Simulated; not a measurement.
# interstitial Li in Si: molecular dynamics, part 2 of 3

Aim: see whether the interstitial stays in its void or moves on. The start is relaxed first. Runs: 180 steps of 1 fs under a Langevin thermostat at 600 K; 110 steps of 1.5 fs at constant energy, with velocities drawn for 840 K. The host cell (diamond) has 16 atoms; the extra atom is the last.

DFT PBE, plane waves, PAW, scalar-relativistic, collinear spin. Earlier steps stand in the parts before.

### 4 Run 1

180 steps of 1 fs under a Langevin thermostat at 600 K, from the relaxed start.

Contents of input.yaml:

```yaml
accuracy: low
crystal:
  lattice:
    - [0.0, 5.43, 5.43]
    - [5.43, 0.0, 5.43]
    - [5.43, 5.43, 0.0]
  atoms:
    - { symbol: Si, position: [0.00192844, -0.00175026, 0.00157257] }
    - { symbol: Si, position: [0.12391915, 0.12839463, 0.12382889] }
    - { symbol: Si, position: [0.00190008, -0.00177758, 0.49820777] }
    - { symbol: Si, position: [0.13387293, 0.12205131, 0.62202517] }
    - { symbol: Si, position: [-1.783e-05, 0.50000199, 1.342e-05] }
    - { symbol: Si, position: [0.12391891, 0.62385765, 0.1238286] }
    - { symbol: Si, position: [0.00189945, 0.5016721, 0.49820715] }
    - { symbol: Si, position: [0.12390614, 0.62384459, 0.62840525] }
    - { symbol: Si, position: [0.49833662, -0.00169716, 0.00161737] }
    - { symbol: Si, position: [0.62236499, 0.12231649, 0.13300293] }
    - { symbol: Si, position: [0.50044861, -5.462e-05, 0.49966772] }
    - { symbol: Si, position: [0.62227269, 0.12222663, 0.62219755] }
    - { symbol: Si, position: [0.49833599, 0.50174558, 0.00161675] }
    - { symbol: Si, position: [0.62837644, 0.62388436, 0.12385543] }
    - { symbol: Si, position: [0.49830839, 0.50171741, 0.49825979] }
    - { symbol: Si, position: [0.62227032, 0.63331079, 0.62219535] }
    - { symbol: Li, position: [0.75121398, 0.24983727, 0.74912958] }
magnetization:
  spin_polarized: true
basis:
  ecutwfc: 420.0
kpoints:
  mp_grid: { grid: [2, 2, 2] }
hamiltonian:
  xc: pbe
  pseudopotentials: { kind: paw, paw: { folder: soft_1 } }
scf:
  occupations: { method: fermi_dirac, width: 0.05 }
  lower_state_search: "off"
md:
  timestep: 1
  n_steps: 180
  ensemble: nvt_langevin
  temperature: 600.0
  initial_velocities: maxwell_boltzmann
  seed: 785856
  friction: 0.05
```

Run with:

```
dft run input.yaml --threads 1 --pin off --max-ram 3072MiB --backend cpu --events-out ev --progress --plain --runs-dir out
```

The log of the run, shortened:

```text
Warning: md: disabling space-group detection — thermal motion breaks the input geometry's symmetry, so no spatial operation reduces the k-mesh or symmetrises the density; time reversal is kept, so that k and −k are solved as one point where they differ and the mesh holds both, and exact [...]
Warning: RAYON_NUM_THREADS=1 ignored (pool sized by the plan → 1); use --threads N
[...]
Pseudopotentials: kind: paw
Pseudopotential: Si, paw, valence charge 4, recommended cutoff 420 eV (normal), <dir>
Pseudopotential: Li, paw, valence charge 3, recommended cutoff 420 eV (normal), <dir>
Functional definition: PBE
[...]
md step     3: t =     3.00 fs  T =   646.1 K  F+E_penalty+E_count = -10375.78784523 eV  E_kin = 1.419685 eV  (5 SCF iters)
[...]
md step     6: t =     6.00 fs  T =   542.7 K  F+E_penalty+E_count = -10375.64299031 eV  E_kin = 1.192546 eV  (6 SCF iters)
[...]
md step     9: t =     9.00 fs  T =   394.7 K  F+E_penalty+E_count = -10375.49338015 eV  E_kin = 0.867388 eV  (6 SCF iters)
[...]
md step    11: t =    11.00 fs  T =   379.6 K  F+E_penalty+E_count = -10375.40810983 eV  E_kin = 0.834211 eV  (5 SCF iters)
md step    12: t =    12.00 fs  T =   409.9 K  F+E_penalty+E_count = -10375.37052941 eV  E_kin = 0.900769 eV  (5 SCF iters)
```

### 5 The log goes on: dynamics from the start

Output, continued, shortened:

```text
md step    13: t =    13.00 fs  T =   375.2 K  F+E_penalty+E_count = -10375.33748599 eV  E_kin = 0.824495 eV  (5 SCF iters)
[...]
md step    32: t =    32.00 fs  T =   478.1 K  F+E_penalty+E_count = -10374.96653059 eV  E_kin = 1.050550 eV  (6 SCF iters)
[...]
md step    51: t =    51.00 fs  T =   644.4 K  F+E_penalty+E_count = -10375.02831089 eV  E_kin = 1.415971 eV  (5 SCF iters)
[...]
  atom   3  Si    -0.76749701     0.37344314     0.81382003
  atom   4  Si    -0.44726131    -1.02417373     0.02622295
  atom   5  Si    -0.26020268    -1.75447713     0.01330809
  atom   6  Si    -0.07750649     0.32190665     0.19411817
  atom   7  Si     0.15639584     0.85692933    -1.06561170
  atom   8  Si     0.94246049     1.06129944     0.98417358
[...]
--- MD trajectory: 180 steps, t = 0.0 → 180.0 fs ---
  final state: T = 644.9 K   F+E_penalty+E_count = -10374.48949992 eV   E_kin = 1.417084 eV
```

Run time: 16 min. Hardware: 1 thread of Arm Neoverse V2, shared host; peak memory 0.62 GiB.

### 6 The trajectory

The trajectory, every 10 steps (energies from step 0); msd is the mean square displacement from the start, the centre of mass held:

```
time (fs)  T (K)  potential energy change (meV/atom)  msd Li (Å²)  msd Si (Å²)
      0.0    565                                 0.0        0.000        0.000
     10.0    368                                23.0        0.004        0.004
     20.0    349                                36.1        0.023        0.008
     30.0    471                                48.3        0.061        0.011
     40.0    545                                49.2        0.033        0.014
     50.0    659                                46.1        0.029        0.017
     60.0    638                                68.8        0.003        0.022
     70.0    797                                89.1        0.059        0.026
     80.0    843                                82.8        0.067        0.031
     90.0    730                                75.6        0.050        0.035
    100.0    801                                77.1        0.103        0.034
    110.0    428                                82.1        0.134        0.038
    120.0    500                                82.2        0.165        0.039
    130.0    454                                78.1        0.185        0.036
    140.0    779                                65.3        0.114        0.033
    150.0    745                                54.1        0.038        0.035
    160.0    558                                83.6        0.006        0.041
    170.0    655                                80.1        0.007        0.042
    180.0    645                                79.5        0.018        0.043
```

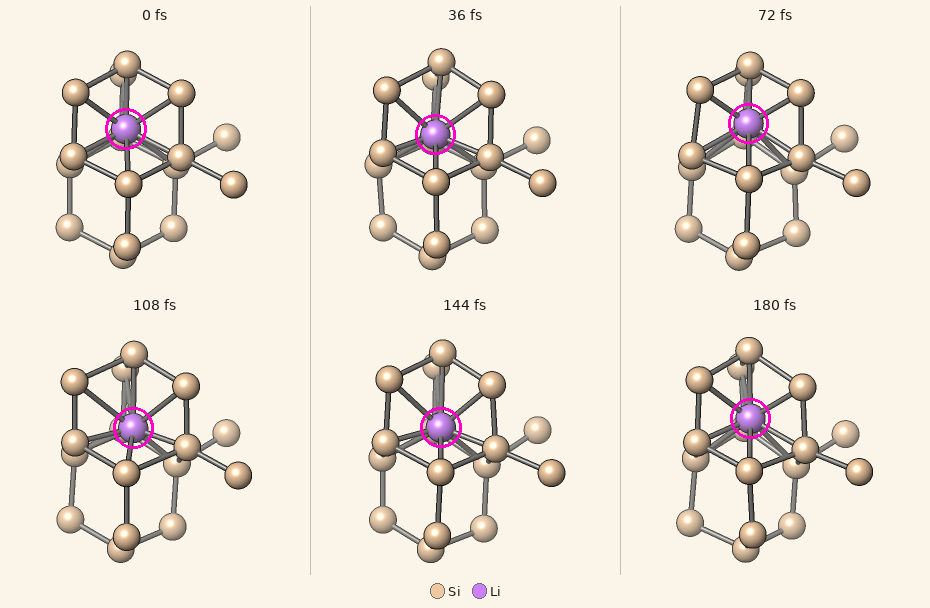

Six frames of the run, seen from a free direction. Each atom of the cell is drawn once, at one copy chosen for all pictures, so bonds across the cell's faces may be missing. Atoms are followed across the cell's faces. Sticks are the contacts of the first frame, kept unless stretched by 40 %.

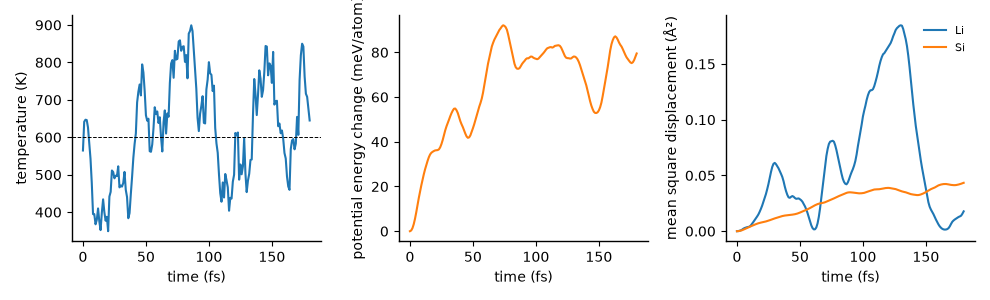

Traces against time; each panel has its own scale. The dashed line is the set temperature.

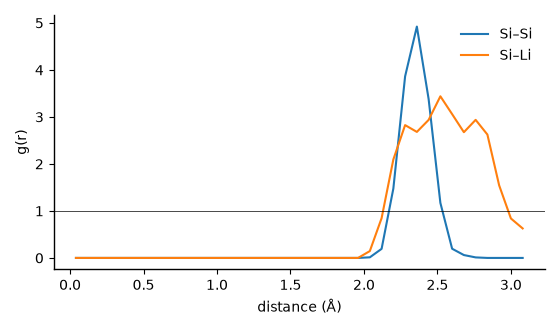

Pair distribution functions over the second half of the run, in bins of 0.08 Å, lightly smoothed, out to 3.1 Å.

First peaks of g(r) (not always the tallest), and, where a minimum follows, the mean number of second-named atoms round a first-named one up to the next minimum:

```
 pair  peak (Å)  height  minimum (Å)  neighbours
Si–Si      2.36     4.9         2.84         4.0
Si–Li      2.52     3.4            -           -
```

### 7 Positions and forces

Extended XYZ, with forces in eV/Å:

```xyz
17
Lattice="0.000 5.430 5.430 5.430 0.000 5.430 5.430 5.430 0.000" Properties=species:S:1:pos:R:3:forces:R:3 pbc="T T T" time_fs=30.0 T=471 dE=0.8218
Si   -0.069    0.034   -0.015    0.581    0.669   -0.065
Si    1.407    1.372    1.341   -0.522   -0.395    0.115
Si    2.774    2.634   -0.070   -1.254    0.621   -0.090
Si    4.027    4.101    1.341    0.057   -0.164   -0.076
Si    2.665   -0.026    2.737   -0.625    0.764    0.700
Si    3.974    1.404    4.078    0.029   -0.173   -0.039
Si    5.396    2.682    2.653   -0.665    0.390    1.208
Si    6.681    4.056    4.081    1.197   -0.667   -0.577
Si    0.060    2.759    2.717    0.372    0.806   -0.363
Si    1.473    4.212    4.122   -0.978   -0.829   -0.038
Si    2.760    5.433    2.654    0.311   -0.018    1.005
Si    4.168    6.732    3.995   -1.224   -0.210   -1.405
Si    2.627    2.716    5.526    0.741    0.367    0.167
Si    4.024    4.198    6.854    0.450   -1.555   -0.566
Si    5.369    5.401    5.359    0.504   -0.041    1.641
Si    6.767    6.716    6.925   -0.422    0.094   -1.785
Li    5.168    8.110    5.397    1.450    0.343    0.170
17
Lattice="0.000 5.430 5.430 5.430 0.000 5.430 5.430 5.430 0.000" Properties=species:S:1:pos:R:3:forces:R:3 pbc="T T T" time_fs=60.0 T=638 dE=1.1690
Si   -0.018    0.074   -0.053   -0.202   -0.546    1.113
Si    1.340    1.441    1.207    0.690    0.308    1.183
Si    2.807    2.816   -0.106   -0.078   -1.178    0.582
Si    4.060    4.100    1.415    0.021    0.671   -0.536
Si    2.598   -0.097    2.641    0.410    1.563    0.132
Si    3.982    1.303    4.160   -1.619    0.326   -0.950
Si    5.238    2.657    2.763    1.374   -0.194    0.194
Si    6.803    3.985    4.022   -1.593    0.523    0.083
Si    0.091    2.872    2.822    0.155   -2.235   -1.241
Si    1.351    4.151    4.128    1.806    1.256   -0.149
Si    2.836    5.469    2.766   -1.569    0.055   -0.386
Si    4.207    6.732    4.041   -0.228    0.403    0.267
Si    2.740    2.878    5.533    0.040   -1.271   -0.190
Si    4.167    4.073    6.928   -1.156    0.422   -0.125
Si    5.412    5.371    5.550    1.300    0.030   -1.127
Si    6.783    6.807    6.822    0.592   -0.316    0.940
Li    5.408    8.119    5.457    0.056    0.184    0.210
17
Lattice="0.000 5.430 5.430 5.430 0.000 5.430 5.430 5.430 0.000" Properties=species:S:1:pos:R:3:forces:R:3 pbc="T T T" time_fs=90.0 T=730 dE=1.2844
Si   -0.123    0.125    0.064   -0.830   -1.083   -1.081
Si    1.228    1.400    1.243    2.124    0.623   -0.423
Si    2.747    2.770   -0.058   -0.647    0.121   -0.186
Si    4.028    4.160    1.505   -0.745   -0.112   -0.056
Si    2.498   -0.014    2.518    0.699   -0.575    1.311
Si    3.726    1.340    4.212    1.069   -1.450   -2.074
Si    5.239    2.612    2.829   -0.168   -0.068    0.119
Si    6.625    4.045    3.972    0.848    0.457    0.834
Si    0.147    2.621    2.736   -1.163    1.274    1.157
Si    1.422    4.183    4.155   -1.112    0.012   -0.448
Si    2.710    5.505    2.811    0.527    0.194    0.154
Si    4.212    6.689    4.132   -0.561    0.446   -0.078
Si    2.653    2.771    5.492   -0.836    0.210    0.492
Si    3.997    3.882    6.885    1.333    1.785    0.548
Si    5.492    5.415    5.583   -0.184   -1.112    0.085
Si    6.830    6.855    6.928   -0.860   -0.251   -0.073
Li    5.287    8.349    5.550    0.505   -0.472   -0.284
17
Lattice="0.000 5.430 5.430 5.430 0.000 5.430 5.430 5.430 0.000" Properties=species:S:1:pos:R:3:forces:R:3 pbc="T T T" time_fs=120.0 T=500 dE=1.3969
Si   -0.144    0.182    0.093   -0.093   -0.910   -0.819
Si    1.331    1.403    1.317    0.366    0.532   -0.217
Si    2.655    2.760   -0.097    0.776    0.117    1.030
Si    4.040    4.234    1.538   -1.002   -0.237   -0.059
Si    2.474   -0.084    2.657   -0.605   -0.261    0.448
Si    3.709    1.197    4.068    0.692    1.217    1.133
Si    5.196    2.604    2.889    0.213   -0.040   -0.378
Si    6.567    4.043    4.146    0.239    0.209   -0.419
Si    0.080    2.761    2.694    0.203    1.232    0.703
Si    1.399    4.263    4.213   -1.380   -0.776    0.072
Si    2.779    5.558    2.950   -0.128    0.169   -0.752
Si    4.304    6.805    4.141   -1.704    0.654   -1.249
Si    2.589    2.771    5.559    0.667   -0.158   -0.371
Si    4.025    4.188    6.892    0.292   -1.140   -0.472
Si    5.447    5.541    5.588   -0.478   -2.196   -0.400
Si    6.757    6.730    6.881    1.211    1.124    2.135
Li    5.116    8.087    5.831    0.729    0.464   -0.384
17
Lattice="0.000 5.430 5.430 5.430 0.000 5.430 5.430 5.430 0.000" Properties=species:S:1:pos:R:3:forces:R:3 pbc="T T T" time_fs=150.0 T=745 dE=0.9190
Si    0.005   -0.054    0.075   -1.155    1.188    0.253
Si    1.335    1.434    1.293   -0.374    0.676    0.096
Si    2.696    2.845   -0.011   -0.572    0.363   -0.419
Si    3.940    4.243    1.550   -0.050   -0.630   -0.363
Si    2.489   -0.010    2.638    0.290    0.265    0.921
Si    3.764    1.196    4.255    0.848   -0.092   -0.560
Si    5.087    2.610    2.844    0.668    0.431    0.283
Si    6.580    4.127    4.004   -0.050   -1.039    0.561
Si    0.041    2.930    2.727    0.809   -1.240    0.248
Si    1.429    4.260    4.115    0.155   -0.772   -0.074
Si    2.708    5.692    2.835   -0.554   -0.396   -0.619
Si    4.162    6.868    4.046   -0.012    0.261    0.596
Si    2.675    2.808    5.542   -0.967   -0.714   -0.494
Si    3.935    4.043    6.942    0.467    1.275   -0.533
Si    5.341    5.400    5.548    0.003    0.188   -0.217
Si    6.683    6.852    6.889   -0.282    0.058    0.111
Li    5.147    8.232    5.554    0.774    0.180    0.210
17
Lattice="0.000 5.430 5.430 5.430 0.000 5.430 5.430 5.430 0.000" Properties=species:S:1:pos:R:3:forces:R:3 pbc="T T T" time_fs=180.0 T=645 dE=1.3515
Si   -0.046   -0.062    0.146    1.543    1.102    0.279
Si    1.428    1.527    1.479   -0.420   -0.436   -1.876
Si    2.698    2.841   -0.107   -0.767    0.373    0.814
Si    3.915    4.213    1.499   -0.447   -1.024    0.026
Si    2.532    0.063    2.785   -0.260   -1.754    0.013
Si    3.944    1.111    4.215   -0.077    0.322    0.194
Si    5.122    2.578    2.888    0.156    0.857   -1.066
Si    6.478    4.041    4.031    0.943    1.061    0.984
Si    0.103    2.828    2.783   -1.028    0.751   -0.676
Si    1.461    4.235    4.006   -0.336   -0.124    0.905
Si    2.620    5.736    2.674    0.675   -0.199    0.426
Si    4.122    6.934    4.044   -0.479   -0.957    0.199
Si    2.630    2.627    5.397    0.656    1.270   -0.306
Si    3.862    4.037    6.872    0.686    0.312    0.277
Si    5.287    5.514    5.619   -0.535   -1.201   -1.393
Si    6.635    6.944    6.780    0.209   -0.941    1.684
Li    5.428    8.281    5.535   -0.518    0.587   -0.485
```

On run 1: Against a set 600 K the second half averages 631 K with a spread of 119 K (in equilibrium 17 atoms would scatter by about 119 K, over a far longer run). No atom gets farther than 0.43 Å from its start, with the drift of the whole removed, against a typical distance of 2.3 Å between sites at the start. The interstitial Li17 strays up to 0.44 Å from where this run began and ends 0.14 Å from it (the host's drift taken out), so it has kept its site.

(Continued in part 3 of 3.)
